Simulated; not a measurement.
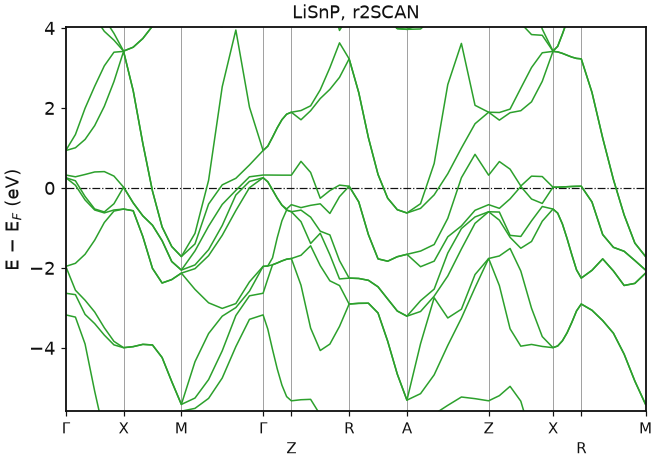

Band structure. Energies are counted from the Fermi level. The path runs straight from each named point to the next. The path has few k points, so lines between them are rough.

> What lattice type does the k path imply?

A primitive tetragonal lattice: the path Γ–X–M–Γ–Z–R–A–Z–X–R–M runs through the special points of its Brillouin zone.

The material is LiSnP, space group P4/nmm, 6 atoms in the cell.

Level of theory: DFT with r2SCAN, PAW plane waves, no spin polarisation, 9×9×5 k mesh, 500 eV cutoff, Fermi-Dirac smearing of 0.1 eV.

> Does this material conduct, going by its bands?

A metal: bands cross the Fermi level along this path.

The structure was built from a prototype or by substitution, so it need not be a known phase. The atoms aren't at rest in this cell (largest force 3.6 eV/Å), so the relaxed material can differ. The cell is at 17 GPa in this functional.

The run behind this (6 atoms in its input) took 48 s on one thread (processor not recorded). The program was a development build.
